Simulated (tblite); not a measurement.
C₈H₁₃FSi: geometry relaxation

System: C₈H₁₃FSi.
Method: GFN2-xTB geometry optimisation, gas phase (tblite 0.8.0).

It belongs to a series of runs on one base structure; here: H on C replaced by cPr.

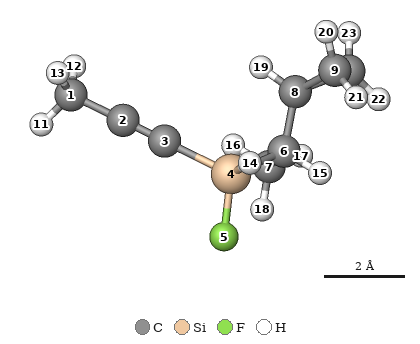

Fig. 1: The input geometry (ball-and-stick view, seen at a tilt; atoms are numbered from 1 in the order of the input).

Input file
```
{"job": {"kind": "relax", "xc": "GFN2-xTB", "basis": "xTB"}, "charge": 0, "multiplicity": 1}
C      4.149700    -0.077400     1.310500
C      3.015500     0.045500     0.367900
C      2.111600     0.130000    -0.388900
Si     0.665000     0.280600    -1.599200
F      0.970400    -0.656800    -2.858400
C     -0.982800    -0.362000    -0.811000
C     -0.913500    -1.848900    -0.445100
C     -1.407200     0.449000     0.407100
C     -2.197900     1.716700     0.238900
C     -2.876800     0.490600     0.789500
H      4.892200    -0.771300     0.928200
H      3.796800    -0.446100     2.285500
H      4.615800     0.898100     1.475200
H      0.497300     1.675100    -2.054400
H     -1.732700    -0.241100    -1.598900
H     -0.181200    -2.040200     0.361400
H     -1.884200    -2.198500    -0.070300
H     -0.646400    -2.472400    -1.307400
H     -0.700200     0.397200     1.227200
H     -1.995900     2.536500     0.930800
H     -2.487900     2.050500    -0.753600
H     -3.597000    -0.011700     0.156800
H     -3.114900     0.483500     1.853300
```

The first line tells a small driver script what to run in tblite; the rest is the geometry in Å.

Hardware: 1 CPU thread, shared host.

Launch command:
```bash
OMP_NUM_THREADS=1 python <driver script> task.json out
```

Log
```
step      E/eV     max force
  0    -821.52840    3.723
  1    -821.33845    7.479
  2    -821.63424    0.807
  3    -821.64788    0.314
  4    -821.65948    0.523
  5    -821.66817    0.239
  6    -821.67114    0.116
  7    -821.67422    0.168
  8    -821.67576    0.149
  9    -821.67680    0.076
 10    -821.67756    0.096
 11    -821.67849    0.136
 12    -821.67958    0.140
 13    -821.68074    0.084
 14    -821.68163    0.060
 15    -821.68215    0.056
 16    -821.68245    0.040
 17    -821.68271    0.043
 18    -821.68302    0.045
 19    -821.68334    0.057
 20    -821.68360    0.043
 21    -821.68379    0.036
 22    -821.68394    0.037
 23    -821.68409    0.036
 24    -821.68424    0.031
 25    -821.68438    0.026
 26    -821.68453    0.039
 27    -821.68470    0.042
 28    -821.68486    0.030
 29    -821.68498    0.025
 30    -821.68506    0.023
 31    -821.68515    0.025
 32    -821.68523    0.028
 33    -821.68534    0.025
 34    -821.68547    0.036
 35    -821.68565    0.043
 36    -821.68590    0.047
 37    -821.68614    0.039
 38    -821.68631    0.026
 39    -821.68643    0.030
 40    -821.68655    0.038
 41    -821.68670    0.042
 42    -821.68687    0.028
 43    -821.68703    0.028
 44    -821.68716    0.028
 45    -821.68728    0.031
 46    -821.68739    0.024
 47    -821.68749    0.023
 48    -821.68758    0.027
 49    -821.68767    0.027
 50    -821.68777    0.027
 51    -821.68787    0.024
 52    -821.68795    0.018
 53    -821.68804    0.020
 54    -821.68814    0.023
 55    -821.68824    0.026
 56    -821.68832    0.022
 57    -821.68839    0.017
 58    -821.68846    0.019
 59    -821.68854    0.022
 60    -821.68863    0.021
 61    -821.68870    0.019
 62    -821.68875    0.013
 63    -821.68878    0.009
```

Trajectory as extended XYZ (Å, eV, eV/Å), 5 of the 64 frames kept, from step=0 to step=63
```
23
Properties=species:S:1:pos:R:3:forces:R:3 step=0 energy=-821.52840
C     4.1497   -0.0774    1.3105   -0.8120   0.1690  -0.1270
C     3.0155    0.0455    0.3679    2.8560  -0.3160   2.3670
C     2.1116    0.1300   -0.3889   -2.7400   0.2490  -2.3440
Si    0.6650    0.2806   -1.5992    0.1790   0.4410   1.4470
F     0.9704   -0.6568   -2.8584    0.1120  -0.1900  -0.3950
C    -0.9828   -0.3620   -0.8110    0.5230   0.0950   0.0430
C    -0.9135   -1.8489   -0.4451    0.0550  -0.3630   0.3030
C    -1.4072    0.4490    0.4071   -0.6060  -0.1360  -0.4510
C    -2.1979    1.7167    0.2389    0.0390   0.0850   0.3020
C    -2.8768    0.4906    0.7895    0.5000   0.1780   0.1730
H     4.8922   -0.7713    0.9282   -0.0120  -0.0200  -0.1200
H     3.7968   -0.4461    2.2855   -0.0050   0.0720  -0.3440
H     4.6158    0.8981    1.4752   -0.0980  -0.1050  -0.1480
H     0.4973    1.6751   -2.0544    0.1360  -0.3760  -0.0280
H    -1.7327   -0.2411   -1.5989   -0.2070  -0.0340   0.1070
H    -0.1812   -2.0402    0.3614   -0.2420   0.2050  -0.4500
H    -1.8842   -2.1985   -0.0703    0.1550   0.1200  -0.1210
H    -0.6464   -2.4724   -1.3074   -0.0150   0.2540   0.2100
H    -0.7002    0.3972    1.2272   -0.0160   0.0900  -0.0720
H    -1.9959    2.5365    0.9308   -0.0770  -0.2350  -0.2760
H    -2.4879    2.0505   -0.7536    0.1950  -0.1320   0.1800
H    -3.5970   -0.0117    0.1568    0.1120   0.0070   0.1180
H    -3.1149    0.4835    1.8533   -0.0320  -0.0590  -0.3740
23
Properties=species:S:1:pos:R:3:forces:R:3 step=16 energy=-821.68245
C     4.1187   -0.0767    1.2954   -0.0090  -0.0030   0.0060
C     3.0044    0.0329    0.3831   -0.0400  -0.0040   0.0010
C     2.0621    0.1184   -0.3645    0.0230   0.0090   0.0170
Si    0.6520    0.2966   -1.5349   -0.0050  -0.0110   0.0140
F     0.9856   -0.6245   -2.8259   -0.0030  -0.0040  -0.0180
C    -0.9836   -0.3607   -0.8030   -0.0100  -0.0210   0.0030
C    -0.9083   -1.8459   -0.4381    0.0170  -0.0190  -0.0030
C    -1.4135    0.4387    0.4056    0.0150   0.0010   0.0140
C    -2.1840    1.7102    0.2416   -0.0080   0.0140  -0.0020
C    -2.8611    0.4895    0.7929    0.0020   0.0100  -0.0140
H     4.8634   -0.7665    0.8994   -0.0120  -0.0030  -0.0190
H     3.7719   -0.4462    2.2599    0.0020  -0.0110   0.0210
H     4.5817    0.8994    1.4374   -0.0050   0.0090  -0.0130
H     0.5519    1.6501   -2.0654   -0.0070   0.0010  -0.0020
H    -1.7617   -0.2524   -1.5681   -0.0110   0.0100  -0.0030
H    -0.1701   -2.0131    0.3439    0.0230   0.0060  -0.0090
H    -1.8733   -2.1967   -0.0723    0.0140   0.0130  -0.0100
H    -0.6321   -2.4403   -1.3059    0.0150  -0.0150   0.0010
H    -0.6956    0.4124    1.2171    0.0160  -0.0230   0.0190
H    -1.9759    2.5327    0.9087   -0.0120   0.0080   0.0090
H    -2.4396    2.0214   -0.7603   -0.0150   0.0030   0.0010
H    -3.5723   -0.0189    0.1581    0.0010   0.0050   0.0090
H    -3.1253    0.4665    1.8401    0.0110   0.0270  -0.0230
23
Properties=species:S:1:pos:R:3:forces:R:3 step=32 energy=-821.68523
C     4.0990   -0.0827    1.2996    0.0030  -0.0030  -0.0030
C     2.9706    0.0272    0.4055   -0.0150   0.0070  -0.0220
C     2.0412    0.1214   -0.3567    0.0100   0.0060   0.0120
Si    0.6424    0.3006   -1.5398   -0.0050   0.0020   0.0050
F     0.9800   -0.6189   -2.8314    0.0010   0.0000  -0.0050
C    -0.9863   -0.3639   -0.8021    0.0040  -0.0130  -0.0020
C    -0.8868   -1.8485   -0.4397    0.0060  -0.0060   0.0000
C    -1.4106    0.4362    0.4091    0.0060   0.0030  -0.0060
C    -2.1732    1.7130    0.2390   -0.0060   0.0020  -0.0030
C    -2.8586    0.4990    0.7919    0.0010  -0.0120   0.0080
H     4.8331   -0.7699    0.8807    0.0120  -0.0140   0.0010
H     3.7810   -0.4542    2.2731   -0.0240  -0.0040   0.0020
H     4.5635    0.8946    1.4275    0.0020   0.0090   0.0070
H     0.5415    1.6526   -2.0730   -0.0050   0.0050   0.0000
H    -1.7709   -0.2618   -1.5616   -0.0050   0.0000   0.0120
H    -0.1368   -2.0045    0.3339    0.0030   0.0030  -0.0070
H    -1.8431   -2.2135   -0.0658    0.0120   0.0040  -0.0010
H    -0.6091   -2.4380   -1.3107    0.0020  -0.0060   0.0080
H    -0.6921    0.4030    1.2206   -0.0050  -0.0090   0.0000
H    -1.9700    2.5362    0.9070    0.0110   0.0040  -0.0030
H    -2.4236    2.0226   -0.7645   -0.0060   0.0070  -0.0050
H    -3.5732   -0.0122    0.1641   -0.0010   0.0110  -0.0160
H    -3.1227    0.4887    1.8383   -0.0020   0.0060   0.0190
23
Properties=species:S:1:pos:R:3:forces:R:3 step=47 energy=-821.68749
C     4.0662   -0.0954    1.3002   -0.0060   0.0010   0.0000
C     2.9500    0.0373    0.3933    0.0010   0.0020   0.0040
C     2.0227    0.1512   -0.3685    0.0010  -0.0070  -0.0050
Si    0.6210    0.3167   -1.5507    0.0110   0.0070  -0.0070
F     0.9743   -0.5965   -2.8427   -0.0070   0.0040  -0.0080
C    -0.9903   -0.3783   -0.8016    0.0070   0.0050  -0.0010
C    -0.8459   -1.8573   -0.4327    0.0070  -0.0060   0.0060
C    -1.4123    0.4265    0.4077   -0.0030  -0.0080   0.0020
C    -2.1526    1.7173    0.2366    0.0180  -0.0070  -0.0070
C    -2.8575    0.5169    0.7952   -0.0080   0.0090  -0.0030
H     4.7974   -0.7900    0.8870   -0.0050   0.0050   0.0020
H     3.7255   -0.4717    2.2648   -0.0060   0.0010  -0.0050
H     4.5416    0.8746    1.4458   -0.0010  -0.0060   0.0010
H     0.4988    1.6681   -2.0800   -0.0070   0.0030  -0.0020
H    -1.7853   -0.3001   -1.5525   -0.0060   0.0090   0.0080
H    -0.0720   -1.9888    0.3208    0.0130   0.0000   0.0190
H    -1.7805   -2.2480   -0.0327   -0.0170   0.0160   0.0020
H    -0.5730   -2.4445   -1.3065   -0.0010  -0.0070  -0.0070
H    -0.6952    0.3821    1.2201   -0.0020   0.0050  -0.0010
H    -1.9269    2.5406    0.8977   -0.0050  -0.0110  -0.0030
H    -2.4056    2.0259   -0.7669    0.0100   0.0070   0.0020
H    -3.5864    0.0256    0.1679    0.0030  -0.0140  -0.0020
H    -3.1186    0.5147    1.8428    0.0020  -0.0070   0.0040
23
Properties=species:S:1:pos:R:3:forces:R:3 step=63 energy=-821.68878
C     4.0363   -0.1031    1.3023   -0.0050   0.0000   0.0000
C     2.9346    0.0447    0.3805    0.0020  -0.0050  -0.0020
C     2.0195    0.1644   -0.3951   -0.0020   0.0000  -0.0090
Si    0.6111    0.3303   -1.5686   -0.0030  -0.0010  -0.0010
F     0.9529   -0.5666   -2.8751    0.0000   0.0000   0.0030
C    -0.9811   -0.3845   -0.7973   -0.0020   0.0090   0.0020
C    -0.8226   -1.8589   -0.4172    0.0040   0.0020  -0.0010
C    -1.4016    0.4205    0.4122    0.0010   0.0070   0.0000
C    -2.1321    1.7155    0.2355   -0.0050   0.0000  -0.0010
C    -2.8490    0.5196    0.7893    0.0020   0.0000   0.0010
H     4.7662   -0.8028    0.8957   -0.0020   0.0050   0.0060
H     3.6751   -0.4823    2.2582    0.0040   0.0000   0.0010
H     4.5195    0.8606    1.4622   -0.0020  -0.0040  -0.0020
H     0.4635    1.6833   -2.0881    0.0040  -0.0040   0.0060
H    -1.7856   -0.3174   -1.5392   -0.0030   0.0010   0.0010
H    -0.0394   -1.9782    0.3291    0.0030  -0.0030   0.0070
H    -1.7525   -2.2464   -0.0026    0.0010  -0.0020   0.0020
H    -0.5579   -2.4539   -1.2882    0.0020  -0.0060  -0.0050
H    -0.6895    0.3715    1.2284    0.0060   0.0010  -0.0050
H    -1.9086    2.5366    0.8999   -0.0020  -0.0050  -0.0050
H    -2.3725    2.0260   -0.7704    0.0000   0.0070   0.0030
H    -3.5743    0.0275    0.1581    0.0010   0.0040   0.0020
H    -3.1166    0.5208    1.8353   -0.0020  -0.0070  -0.0020
```

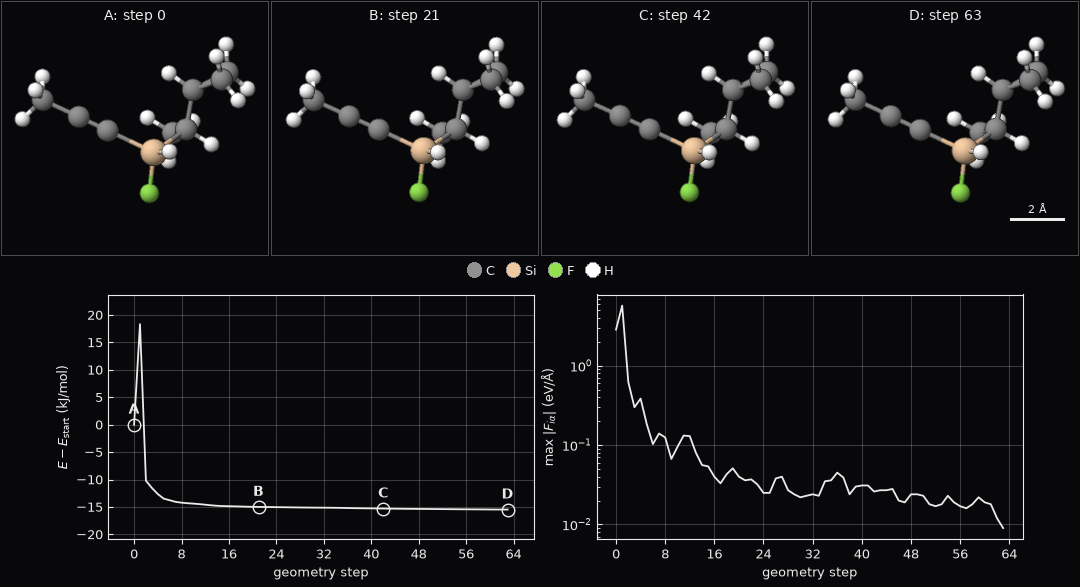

Fig. 2: Frames of the relaxation (ball-and-stick view, seen at a tilt) above the curves, on which the letters mark them (steps are counted from 0).

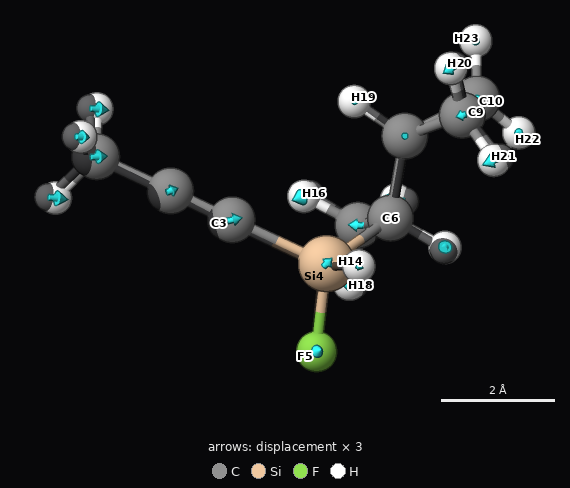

Fig. 3: Start (faint) and end (solid) with the displacements as teal arrows, magnified 3 times (ball-and-stick view, seen at a tilt). The two geometries are laid on each other by the best rigid fit. After 63 geometry steps the energy has fallen by 15.5 kJ/mol. The largest force component goes from 2.9 to 0.009 eV/Å. The largest moves after the best rigid fit, 0.16 Å, are those of H16 and H17. By element the largest moves are H 0.16 Å, C 0.12 Å, F 0.09 Å, Si 0.08 Å. Among the contacts that change: C3–Si4 1.892 → 1.841 Å, C1–C2 1.480 → 1.444 Å, Si4–C6 1.936 → 1.908 Å, C2–C3 1.182 → 1.206 Å. Among the angles that change: F5–Si4–H14 109.4° → 104.3°, C6–Si4–H14 110.0° → 114.0°, Si4–C6–H15 104.7° → 108.4°. (Atoms are counted from 1 in the order of the input.)

Summary

| quantity | value |
| --- | --- |
| outcome | converged |
| total energy | −821.6888 eV |
| wall time | 1.1 s |
| peak memory | 0.18 GiB |

Hardware used: one thread of Arm Neoverse N1. The machine was shared with other jobs.
